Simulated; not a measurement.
# F on Ru(0001): change of the work function

Aim: the work function of Ru(0001) at several coverages of F (hcp site), and the dipole that each adsorbate carries.

Main program and level: unnamed code; plane-wave DFT, PBE, built-in PAW, in the first sound run; inputs show where later runs differ.

### 1. Starting point

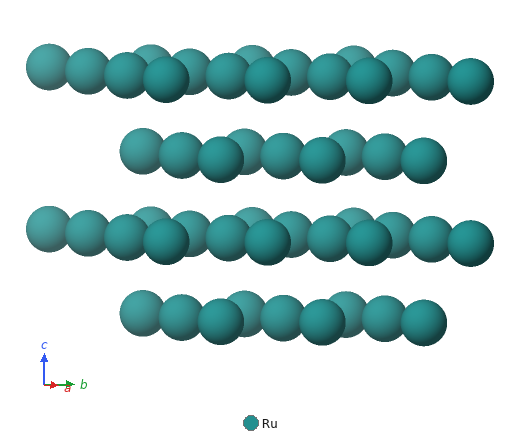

Start, viewed from the side, with the c axis up; ruthenium teal. 3×3×1 cells are drawn. Some periodic images of atoms are drawn too.

The cell holds 4 atoms: 4 Ru. Cell: a = 2.700 Å, b = 2.700 Å, c = 24.415 Å, α = 90.0°, β = 90.0°, γ = 60.0°. Vacuum lies along c.

### 2. The clean slab

The bare slab comes first, as the zero from which every change is counted. The two lowest layers are held at bulk places and the upper ones relax. The dipole correction removes the false field that a one-sided slab makes across the periodic vacuum, so each face gets a flat vacuum level of its own.

input.yaml reads:

```yaml
crystal:
  lattice:
    - [2.7, 0.0, 0.0]
    - [1.35, 2.3382685902, 0.0]
    - [0.0, 0.0, 24.4152]
  atoms:
    - { symbol: Ru, position: [0.6666666667, 0.6666666667, 0.3686228251] }
    - { symbol: Ru, position: [0.0, 0.0, 0.4562076084] }
    - { symbol: Ru, position: [0.6666666667, 0.6666666667, 0.5437923916] }
    - { symbol: Ru, position: [0.0, 0.0, 0.6313771749] }
kpoints:
  mp_grid: { grid: [13, 13, 1] }
hamiltonian:
  xc: pbe
scf:
  occupations: { method: fermi_dirac, width: 0.1 }
  convergence: { dr2_threshold: 1.0e-08 }
efield:
  axis: 3
  dipole_correction: true
  ramp_position: 0.97
  ramp_width: 0.06
relax:
  f_tol: 0.02
  max_steps: 60
  constraints: [{ sites: [0, 1] }]
output:
  write_potential: true
  write_density: true
  volumetric_format: npy
```

Run with:

```
> dft run input.yaml --threads 4 --pin off --max-ram 12288MiB --backend cpu --events-out ev --progress --plain --runs-dir out
```

Numbers of over 12 decimals in the logs are rounded to 6 here.

The log of the run:

```text
Engine: dft, aarch64-unknown-linux-gnu
Pseudopotentials: kind: paw
Pseudopotential: Ru, paw, valence charge 16, recommended cutoff 420 eV (normal), Ru.paw
Functional definition: PBE
  parameter kappa = 0.804
  parameter beta = 0.066725
  exchange = pbe_x(kappa = kappa, mu = beta*pi^2/3)
  correlation = pbe_c(beta = beta)
Crystal: 4 atoms, lattice volume = 154.141 Å³
Basis set: ecut = 420 eV, 3063 PW (Γ), exchange–correlation on 40×40×360 points (8 copies of the dense FFT grid, shifted against one another)
Bands: 39, of which v1, the nominal top of the filled ones, is band 32 counted from 1 (31 counted from 0)
Symmetry: 6 space group operations
k-points: 21 of 169 (time reversal used)
Non-local potential: Ru, projectors of the file, l = 0: 3, l = 1: 2, l = 2: 2, l = 3: 1
PAW form: soft (Blöchl's): semilocal exchange-correlation on the pseudo side does not see the compensation charge
PAW one-centre angular grid: Ru, 590 points (default); XC on 64 Gauss nodes
Initial density: superposition of atomic densities (neutral atoms: chi_scale 0, normalization atom), corrected by the library's trained network
Initial wavefunctions: pseudopotential atomic-orbital guess
Functional: x = pbe(κ = 0.804, μ = 0.219515), c = pbe(β = 0.066725)
SCF iter   1: F=—  HF=-23512.720402 eV  |F-HF|=—  |Δ(HF+E_count)|=         —  Δρ=7.21e-3  dr2=2.92e-1  ethr=1.77e-3  p=0.000 e·Å  D=2.55e-14 V/Å  ΔV_dip=-0.00 eV  dr2_dipole=1.56e-7  V_vac-E_F(+/−)=4.74/4.74 eV  ⟨swp⟩=7.6  Hψ=3643  notcnv=0
efield: sawtooth ramp at fractional position 0.9700 (set: `efield.ramp_position`, or a place that a band, a saddle search or an elastic batch's reference lends), width 0.0600; the density the first Hamiltonian is built on has a dipole p = 0.000 e·Å; the dipole correction subtracts the counter field D = 2.55e-14 V/Å, which shifts the + side's vacuum level by -0.00 eV against the − side's; the planar-averaged density in the ramp window peaks in size at 5.1e-6 e/Å³
preconditioner: auto → LDOS  [metal: Δε(μ)=0.017 eV  Ē_g=4.714 eV  σ=0.100 eV  W_gap=0.04  n_scr=18 (ndim 8)  ℏωp=16.9 eV  f_vac=0.584  D(μ)=4.86/eV (n_scr^D=18)  β→1.0]
SCF iter   2: F=—  HF=-23512.718035 eV  |F-HF|=—  |Δ(HF+E_count)|=   2.37e-3  Δρ=2.12e-3  dr2=1.05e-2  ethr=4.56e-4  p=0.000 e·Å  D=5.18e-6 V/Å  ΔV_dip=-0.00 eV  dr2_dipole=1.85e-9  V_vac-E_F(+/−)=4.99/4.99 eV  ⟨swp⟩=1.2  Hψ=993  notcnv=0
SCF iter   3: F=—  HF=-23512.716639 eV  |F-HF|=—  |Δ(HF+E_count)|=   1.40e-3  Δρ=6.12e-4  dr2=8.22e-4  ethr=1.63e-5  p=0.000 e·Å  D=1.15e-5 V/Å  ΔV_dip=-0.00 eV  dr2_dipole=2.12e-7  V_vac-E_F(+/−)=5.04/5.04 eV  ⟨swp⟩=2.3  Hψ=1371  notcnv=0
SCF iter   4: F=—  HF=-23512.716589 eV  |F-HF|=—  |Δ(HF+E_count)|=   5.01e-5  Δρ=1.81e-4  dr2=1.93e-4  ethr=1.28e-6  p=-0.000 e·Å  D=-3.23e-6 V/Å  ΔV_dip=0.00 eV  dr2_dipole=9.99e-8  V_vac-E_F(+/−)=5.06/5.06 eV  ⟨swp⟩=2.1  Hψ=1241  notcnv=0
SCF iter   5: F=—  HF=-23512.716567 eV  |F-HF|=—  |Δ(HF+E_count)|=   2.21e-5  Δρ=7.56e-5  dr2=1.96e-5  ethr=3.02e-7  p=0.000 e·Å  D=1.90e-6 V/Å  ΔV_dip=-0.00 eV  dr2_dipole=1.51e-9  V_vac-E_F(+/−)=5.07/5.07 eV  ⟨swp⟩=3.3  Hψ=1516  notcnv=0
SCF iter   6: F=—  HF=-23512.716562 eV  |F-HF|=—  |Δ(HF+E_count)|=   4.26e-6  Δρ=2.78e-5  dr2=1.72e-6  ethr=3.06e-8  p=-0.000 e·Å  D=-7.44e-7 V/Å  ΔV_dip=0.00 eV  dr2_dipole=8.01e-10  V_vac-E_F(+/−)=5.08/5.08 eV  ⟨swp⟩=2.2  Hψ=1233  notcnv=0
SCF iter   7: F=—  HF=-23512.716565 eV  |F-HF|=—  |Δ(HF+E_count)|=   2.24e-6  Δρ=9.74e-6  dr2=1.48e-7  ethr=2.69e-9  p=-0.000 e·Å  D=-5.67e-7 V/Å  ΔV_dip=0.00 eV  dr2_dipole=1.66e-15  V_vac-E_F(+/−)=5.08/5.08 eV  ⟨swp⟩=2.7  Hψ=1590  notcnv=0
SCF iter   8: F=—  HF=-23512.716565 eV  |F-HF|=—  |Δ(HF+E_count)|=   3.56e-7  Δρ=2.95e-6  dr2=1.13e-8  ethr=2.32e-10  p=-0.000 e·Å  D=-3.21e-8 V/Å  ΔV_dip=0.00 eV  dr2_dipole=4.96e-13  V_vac-E_F(+/−)=5.08/5.08 eV  ⟨swp⟩=2.7  Hψ=1360  notcnv=0
SCF iter   9: F=-23512.716565 eV  HF=-23512.716565 eV  |F-HF|=3.73e-9  |Δ(HF+E_count)|=   3.47e-8  Δρ=6.54e-7  dr2=8.31e-10  ethr=1.56e-11  p=-0.000 e·Å  D=-1.34e-7 V/Å  ΔV_dip=0.00 eV  dr2_dipole=8.80e-12  V_vac-E_F(+/−)=5.08/5.08 eV  ⟨swp⟩=10.1  Hψ=5953  notcnv=0
SCF 1 converged in 9 iterations: F = -23512.716565 eV  dr2 = 8.31e-10
  greatest PAW one-centre occupation: 0.998 electrons in one spin orbital (limit 2), on the Ru atom at site 3 (counted from 0), in its partial waves of l = 0
relax step   1: F+E_penalty+E_count = -23512.71656510 eV  Δ(F+E_penalty+E_count) = +0.000e0 eV  max|allowed force component| = 5.687e-1 eV/Å  Δτ_max = 0.0000 Å  (9 SCF iters, accepted)
Initial density: handed on by an earlier stage of this run
Initial wavefunctions: those handed on with the density
iter 1 solved again at ethr=3.28e-4 eV; its pass at ethr=3.10e-3 eV (dr2=2.10e-1 eV) is discarded
SCF iter   1: F=—  HF=-23512.734557 eV  |F-HF|=—  |Δ(HF+E_count)|=         —  Δρ=4.55e-3  dr2=1.86e-1  ethr=3.28e-4  p=-0.000 e·Å  D=-1.94e-8 V/Å  ΔV_dip=0.00 eV  dr2_dipole=5.81e-2  V_vac-E_F(+/−)=5.07/5.07 eV  ⟨swp⟩=1.4  Hψ=2543  notcnv=0
efield: sawtooth ramp at fractional position 0.9700 (set: `efield.ramp_position`, or a place that a band, a saddle search or an elastic batch's reference lends), width 0.0600; the density the first Hamiltonian is built on has a dipole p = -0.000 e·Å; the dipole correction subtracts the counter field D = -1.94e-8 V/Å, which shifts the + side's vacuum level by +0.00 eV against the − side's; the planar-averaged density in the ramp window peaks in size at 1.2e-6 e/Å³
preconditioner: auto → LDOS  [metal: Δε(μ)=0.006 eV  Ē_g=4.782 eV  σ=0.100 eV  W_gap=0.01  n_scr=18 (ndim 8)  ℏωp=16.9 eV  f_vac=0.589  D(μ)=4.90/eV (n_scr^D=18)  β→1.0]
SCF iter   2: F=—  HF=-23512.731295 eV  |F-HF|=—  |Δ(HF+E_count)|=   3.26e-3  Δρ=1.54e-3  dr2=8.45e-3  ethr=2.91e-4  p=0.001 e·Å  D=1.44e-3 V/Å  ΔV_dip=-0.04 eV  dr2_dipole=7.65e-4  V_vac-E_F(+/−)=5.02/5.06 eV  ⟨swp⟩=1.8  Hψ=925  notcnv=0
SCF iter   3: F=—  HF=-23512.731481 eV  |F-HF|=—  |Δ(HF+E_count)|=   1.87e-4  Δρ=1.65e-3  dr2=1.01e-2  ethr=1.32e-5  p=0.002 e·Å  D=1.86e-3 V/Å  ΔV_dip=-0.05 eV  dr2_dipole=1.82e-4  V_vac-E_F(+/−)=5.02/5.07 eV  ⟨swp⟩=3.0  Hψ=1759  notcnv=0
SCF iter   4: F=—  HF=-23512.729032 eV  |F-HF|=—  |Δ(HF+E_count)|=   2.45e-3  Δρ=2.70e-4  dr2=2.25e-4  ethr=1.32e-5  p=0.002 e·Å  D=1.79e-3 V/Å  ΔV_dip=-0.04 eV  dr2_dipole=1.54e-5  V_vac-E_F(+/−)=5.02/5.06 eV  ⟨swp⟩=2.4  Hψ=1265  notcnv=0
SCF iter   5: F=—  HF=-23512.728993 eV  |F-HF|=—  |Δ(HF+E_count)|=   3.96e-5  Δρ=6.50e-5  dr2=1.54e-5  ethr=3.52e-7  p=0.001 e·Å  D=1.73e-3 V/Å  ΔV_dip=-0.04 eV  dr2_dipole=4.01e-7  V_vac-E_F(+/−)=5.02/5.06 eV  ⟨swp⟩=3.1  Hψ=1621  notcnv=0
SCF iter   6: F=—  HF=-23512.728999 eV  |F-HF|=—  |Δ(HF+E_count)|=   6.53e-6  Δρ=2.77e-5  dr2=1.48e-6  ethr=2.41e-8  p=0.002 e·Å  D=1.76e-3 V/Å  ΔV_dip=-0.04 eV  dr2_dipole=2.32e-8  V_vac-E_F(+/−)=5.02/5.06 eV  ⟨swp⟩=2.4  Hψ=1313  notcnv=0
SCF iter   7: F=—  HF=-23512.729002 eV  |F-HF|=—  |Δ(HF+E_count)|=   3.19e-6  Δρ=7.78e-6  dr2=1.87e-7  ethr=2.32e-9  p=0.002 e·Å  D=1.79e-3 V/Å  ΔV_dip=-0.04 eV  dr2_dipole=5.92e-9  V_vac-E_F(+/−)=5.01/5.06 eV  ⟨swp⟩=3.0  Hψ=1554  notcnv=0
SCF iter   8: F=—  HF=-23512.729003 eV  |F-HF|=—  |Δ(HF+E_count)|=   1.33e-7  Δρ=2.85e-6  dr2=2.69e-8  ethr=2.92e-10  p=0.002 e·Å  D=1.79e-3 V/Å  ΔV_dip=-0.04 eV  dr2_dipole=6.14e-11  V_vac-E_F(+/−)=5.01/5.06 eV  ⟨swp⟩=2.4  Hψ=1322  notcnv=0
SCF iter   9: F=-23512.729003 eV  HF=-23512.729003 eV  |F-HF|=7.81e-9  |Δ(HF+E_count)|=   7.48e-8  Δρ=1.12e-6  dr2=3.65e-9  ethr=1.56e-11  p=0.002 e·Å  D=1.80e-3 V/Å  ΔV_dip=-0.04 eV  dr2_dipole=3.52e-10  V_vac-E_F(+/−)=5.01/5.06 eV  ⟨swp⟩=10.7  Hψ=6259  notcnv=0
SCF 2 converged in 9 iterations: F = -23512.729003 eV  dr2 = 3.65e-9
relax step   2: F+E_penalty+E_count = -23512.72900267 eV  Δ(F+E_penalty+E_count) = -1.244e-2 eV  max|allowed force component| = 2.629e-1 eV/Å  Δτ_max = 0.0691 Å  (9 SCF iters, accepted)
SCF iter   1: F=—  HF=-23512.733546 eV  |F-HF|=—  |Δ(HF+E_count)|=         —  Δρ=2.32e-3  dr2=4.65e-2  ethr=6.05e-4  p=0.002 e·Å  D=1.80e-3 V/Å  ΔV_dip=-0.04 eV  dr2_dipole=1.26e-2  V_vac-E_F(+/−)=5.02/5.06 eV  ⟨swp⟩=2.4  Hψ=1350  notcnv=0
efield: sawtooth ramp at fractional position 0.9700 (set: `efield.ramp_position`, or a place that a band, a saddle search or an elastic batch's reference lends), width 0.0600; the density the first Hamiltonian is built on has a dipole p = 0.002 e·Å; the dipole correction subtracts the counter field D = 1.80e-3 V/Å, which shifts the + side's vacuum level by -0.04 eV against the − side's; the planar-averaged density in the ramp window peaks in size at 1.5e-6 e/Å³
preconditioner: auto → LDOS  [metal: Δε(μ)=0.016 eV  Ē_g=4.749 eV  σ=0.100 eV  W_gap=0.04  n_scr=18 (ndim 8)  ℏωp=16.9 eV  f_vac=0.586  D(μ)=4.94/eV (n_scr^D=18)  β→1.0]
SCF iter   2: F=—  HF=-23512.732786 eV  |F-HF|=—  |Δ(HF+E_count)|=   7.59e-4  Δρ=7.23e-4  dr2=2.24e-3  ethr=7.27e-5  p=0.001 e·Å  D=1.69e-3 V/Å  ΔV_dip=-0.04 eV  dr2_dipole=5.51e-4  V_vac-E_F(+/−)=5.02/5.06 eV  ⟨swp⟩=1.2  Hψ=991  notcnv=0
SCF iter   3: F=—  HF=-23512.732652 eV  |F-HF|=—  |Δ(HF+E_count)|=   1.34e-4  Δρ=6.97e-4  dr2=1.49e-3  ethr=3.49e-6  p=0.001 e·Å  D=1.11e-3 V/Å  ΔV_dip=-0.03 eV  dr2_dipole=1.08e-4  V_vac-E_F(+/−)=5.03/5.06 eV  ⟨swp⟩=3.0  Hψ=1765  notcnv=0
SCF iter   4: F=—  HF=-23512.732353 eV  |F-HF|=—  |Δ(HF+E_count)|=   2.99e-4  Δρ=2.53e-4  dr2=1.97e-4  ethr=2.33e-6  p=0.001 e·Å  D=1.15e-3 V/Å  ΔV_dip=-0.03 eV  dr2_dipole=3.60e-5  V_vac-E_F(+/−)=5.03/5.06 eV  ⟨swp⟩=2.0  Hψ=1128  notcnv=0
SCF iter   5: F=—  HF=-23512.732327 eV  |F-HF|=—  |Δ(HF+E_count)|=   2.62e-5  Δρ=4.90e-5  dr2=9.79e-6  ethr=3.08e-7  p=0.001 e·Å  D=1.25e-3 V/Å  ΔV_dip=-0.03 eV  dr2_dipole=9.24e-7  V_vac-E_F(+/−)=5.03/5.06 eV  ⟨swp⟩=2.2  Hψ=1308  notcnv=0
SCF iter   6: F=—  HF=-23512.732330 eV  |F-HF|=—  |Δ(HF+E_count)|=   2.64e-6  Δρ=1.38e-5  dr2=4.37e-7  ethr=1.53e-8  p=0.001 e·Å  D=1.26e-3 V/Å  ΔV_dip=-0.03 eV  dr2_dipole=7.96e-9  V_vac-E_F(+/−)=5.03/5.06 eV  ⟨swp⟩=2.5  Hψ=1587  notcnv=0
SCF iter   7: F=—  HF=-23512.732330 eV  |F-HF|=—  |Δ(HF+E_count)|=   1.59e-7  Δρ=4.30e-6  dr2=5.39e-8  ethr=6.83e-10  p=0.001 e·Å  D=1.26e-3 V/Å  ΔV_dip=-0.03 eV  dr2_dipole=8.03e-9  V_vac-E_F(+/−)=5.03/5.06 eV  ⟨swp⟩=2.8  Hψ=1598  notcnv=0
SCF iter   8: F=-23512.732330 eV  HF=-23512.732330 eV  |F-HF|=9.01e-9  |Δ(HF+E_count)|=   4.33e-8  Δρ=1.41e-6  dr2=7.26e-9  ethr=1.56e-11  p=0.001 e·Å  D=1.26e-3 V/Å  ΔV_dip=-0.03 eV  dr2_dipole=1.67e-10  V_vac-E_F(+/−)=5.03/5.06 eV  ⟨swp⟩=11.0  Hψ=6401  notcnv=0
SCF 3 converged in 8 iterations: F = -23512.732330 eV  dr2 = 7.26e-9
relax step   3: F+E_penalty+E_count = -23512.73233009 eV  Δ(F+E_penalty+E_count) = -3.327e-3 eV  max|allowed force component| = 1.603e-2 eV/Å  Δτ_max = 0.0311 Å  (8 SCF iters, accepted)
NSCF: frozen V_eff on 21 k-points
the band table was solved once a step of the walk had ended and its energy, with any forces and stress, was formed, with the checks that follow a solve (3586 applications of the Hamiltonian). They found nothing against the state; the energy, forces and stress were not computed again (output.eigenvalues in the input reference)
WARN: The input density's exchange-correlation potential varies sharply where the density is thin. Do not read a vacuum level from v_tot or v_xc, or from such a field of the output density. On a cell that repeats whose density bears no net charge and no dipole along the vacuum's axis use v_es (v_loc + v_h of the components); under efield.dipole_correction with no amplitude use v_es + v_field, which holds any external [...]
SCF converged after 8 iterations
Free energy (F): -23512.732330 eV
Harris-Foulkes:  -23512.732330 eV  (|F-HF|=9.01e-9)
Internal energy: -23512.571401 eV  (E = F + TS)
E sigma→0 (E₀):  -23512.651866 eV
Entropy (-TS):   -0.160929 eV (-40.232 meV/atom)
Fermi energy:    5.082698 eV
Dipole field:    D = 0.001282 V/Å  (p = 0.001092 e·Å, saw-weighted, corrected)
Work function:   Φ+ = 5.0297 eV   Φ− = 5.0610 eV
Levels:          The Fermi level and band energies are counted from a zero that moves with the ramp; work functions are not
--- Per-component energies (eV) ---
  E_band       = -1381.779935
  E_kinetic    = 2053.729411
  E_local      = -108503.049073  (includes V_loc(G=0)·N_el)
  E_nonlocal   = 1374.272101
  E_hartree    = 52766.973264
  E_xc         = -759.275095
  E_vxc        = -952.836403  (∫ρ·V_xc dr)
  E_paw        = -13843.631280  (= ΣΔE_a)
  E_vpaw       = -887.854999  (= ΣTr[D̂ρ^β])
  E_aug_tail   = -0.000771  (compensation charges beyond the density's cutoff)
  E_efield     = 0.000001  (sawtooth field / dipole correction)
  E_vefield    = 0.000354  (∫n·V_field dr)
  E_ewald      = 43398.410042
  E_smearing   = -0.160929  (= −TS)
  E_closure    = -0.000000  (closes the sum)
  Σ components = -23512.732330   (vs F -23512.732330, Δ=0.00e0)
--- Forces (eV/Å), atoms counted from 1 ---
  atom   1  Ru     0.00000000     0.00000000     0.52167269
  atom   2  Ru    -0.00000000     0.00000000    -0.50687221
  atom   3  Ru    -0.00000000    -0.00000000    -0.01602512
  atom   4  Ru    -0.00000000    -0.00000000     0.00121752
  max |Σ_I F_I| component: 7.11e-6 eV/Å
--- Band table (eV; the first three rows and the last of 21) ---
  k-point 0: bands = [... 28 lower, 3.1048, 3.1048, 3.3074, 4.2667, 4.2667, 5.1722, 5.2424, 5.2424, ... 3 higher]
  k-point 1: bands = [... 28 lower, 3.1072, 3.2475, 3.3708, 4.1224, 4.2142, 4.7442, 5.0216, 5.1917, ... 3 higher]
  k-point 2: bands = [... 28 lower, 3.2440, 3.4232, 3.6628, 3.6911, 4.1403, 4.2651, 4.7995, 5.1010, ... 3 higher]
  k-point 20: bands = [... 28 lower, 3.1763, 3.8359, 4.4677, 5.6416, 5.6738, 5.8513, 6.2428, 6.4258, ... 3 higher]
--- Relaxed structure (3 steps of the walk, 3 accepted, 0 SCFs on fresh bases) ---
  F+E_penalty+E_count = -23512.73233009 eV   max|allowed force component| = 1.603e-2 eV/Å
  atoms:
    - { symbol: Ru, position: [0.666667, 0.666667, 0.3686228251] }
    - { symbol: Ru, position: [0.0, 0.0, 0.456208] }
    - { symbol: Ru, position: [0.666667, 0.666667, 0.544645] }
    - { symbol: Ru, position: [-1.5625777515355383e-18, 0, 0.629821] }
```

Run time: 10 s. Hardware: 4 threads of Arm Neoverse V1, shared host; peak memory 0.46 GiB; 40 s of CPU time.

Relaxation path:

| step | energy less that of the first step (eV) | largest force component (eV/Å) |
| --- | --- | --- |
| 1 | 0.0000 | 0.5687 |
| 2 | -0.0124 | 0.2629 |
| 3 | -0.0158 | 0.0160 |

Forces are held to the 6 operations that the run works with; a distortion that breaks them can't arise in this run.

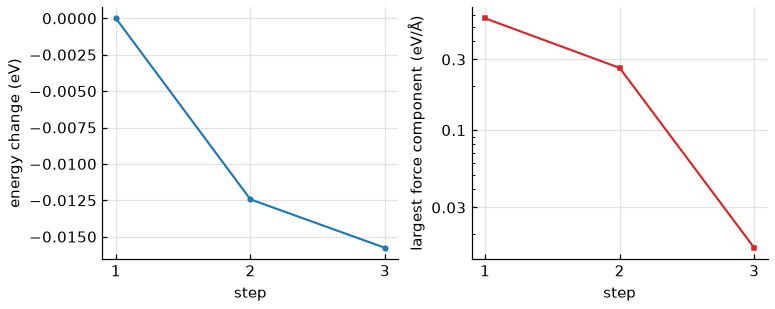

Energy and largest force along the relaxation.

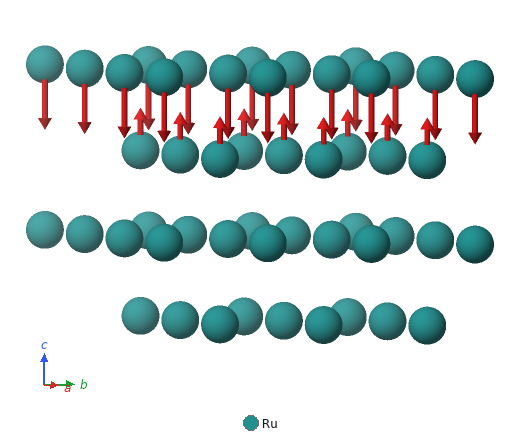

Displacements in the relaxation, exaggerated; the longest in the cell stands for 0.04 Å. 3×3×1 cells are drawn. Some periodic images of atoms are drawn too.

The atoms that moved most (Å):

| atom | dx | dy | dz | length |
| --- | --- | --- | --- | --- |
| Ru4 | 0.000 | 0.000 | -0.038 | 0.038 |
| Ru3 | 0.000 | 0.000 | 0.021 | 0.021 |

Numbers from this step:

| Property | Result |
| --- | --- |
| energy at zero smearing | -23512.6519 eV |
| work function, upper face | 5.030 eV |
| work function, lower face | 5.061 eV |
| dipole along the normal | 0.001092 e·Å |
| step between the vacuum levels | -0.03131 eV |

Running mean over 2.138 Å of the planar mean; the ramp of the sawtooth is left out. Electron's electrostatic potential energy less the Fermi level against z:

| z (Å) | electron's electrostatic potential energy less the Fermi level (eV) |
| --- | --- |
| 3 | 5.06 |
| 4 | 5.06 |
| 5 | 5.05 |
| 6 | 4.97 |
| 7 | 3.92 |
| 8 | -6.29 |
| 9 | -14.3 |
| 10 | -14.7 |
| 11 | -14.8 |
| 12 | -14.6 |
| 13 | -14.9 |
| 14 | -15.5 |
| 15 | -14.9 |
| 16 | -11.4 |
| 17 | 1.86 |
| 18 | 4.79 |
| 19 | 5.01 |
| 20 | 5.03 |
| 21 | 5.03 |

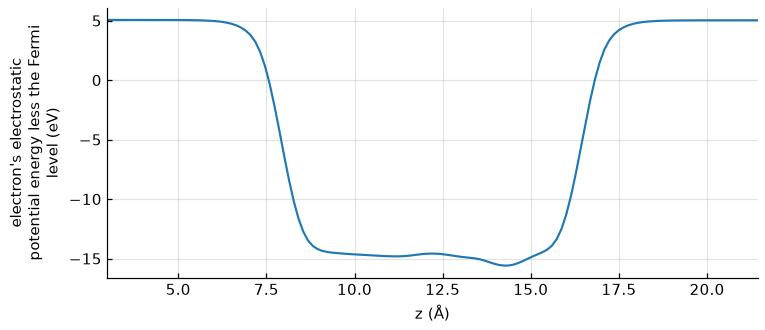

Electron's electrostatic potential energy less the Fermi level against z.

The relaxation took 3 steps and lowered the energy by 0.016 eV; the largest force on the free atoms ends at 0.016 eV/Å.

The work function of the upper face is 5.03 eV.

[end of part 1 of 6]

[Logs are printed without paths, hosts, clocks, repeated set-up lines and the standing remarks that a program may print on its own settings, such as how far it seeks lower states.]

[Hosts, paths, dates, database ids (printed as entryN), source tags and the programs' standing remarks are cut or masked in the printed files.]

[Maps of the electrostatic potential energy from the program leave out the sawtooth potential of an applied field or a dipole correction, so their vacuum need not be flat; planar profiles and work functions include it.]
